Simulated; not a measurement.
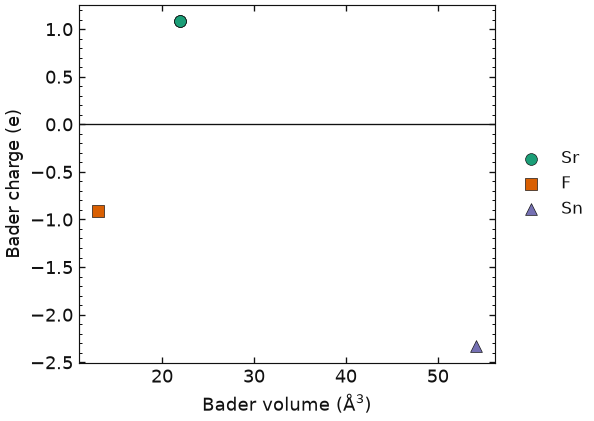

Bader charges of the atoms (positive: electrons lost), against the volumes of their basins. System: Sr₃SnF, space group Pm-3m, 5 atoms in the cell, a structure borrowed from another compound. Method: DFT with PBE, PAW plane waves, no spin polarisation, 7×7×7 k mesh.

The Bader charges are Sr +1.08 e, F −0.91 e and Sn −2.33 e. Summed over the cell, Sr gives up most (3.2 e) and Sn takes most (2.3 e). Sn has the largest basins, 54.2 Å³ on average, and F the smallest, 13.0 Å³.

The structure was built from a prototype or by substitution, so it need not be a known phase.

Run time: the run behind this (5 atoms in its input) took 36 s (wall time) on one thread (processor not recorded). The program was a development build.
